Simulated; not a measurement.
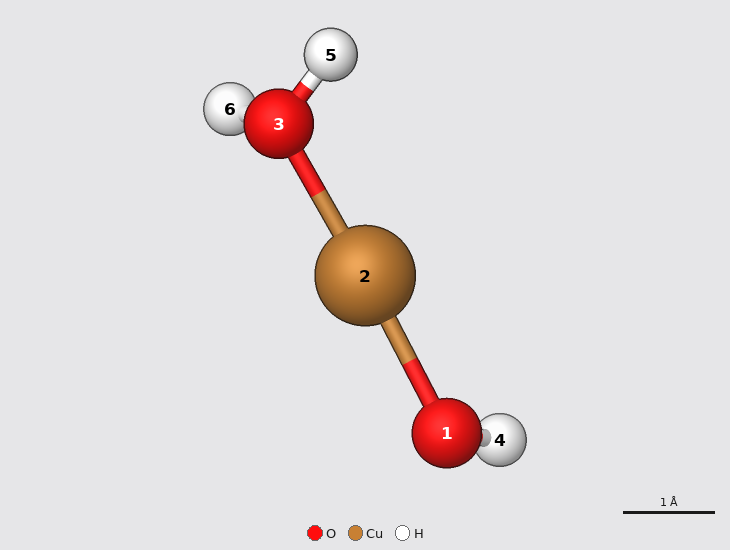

(Drawn from a calculation with the program.)

The atoms are numbered. The species is neutral and a spin singlet. Geometry: moved along internal coordinates away from the minimum.

List the bonds and their lengths.

```json
{"bond": "O1–Cu2", "length (Å)": "1.964"}
{"bond": "O1–H4", "length (Å)": "0.960"}
{"bond": "Cu2–O3", "length (Å)": "1.938"}
{"bond": "O3–H5", "length (Å)": "0.963"}
{"bond": "O3–H6", "length (Å)": "0.898"}
```

The PBE-D4/def2-TZVPP run behind this (6 atoms in its input) took 1.5 s of wall time on 4 threads (processor not recorded). The program was a development build.
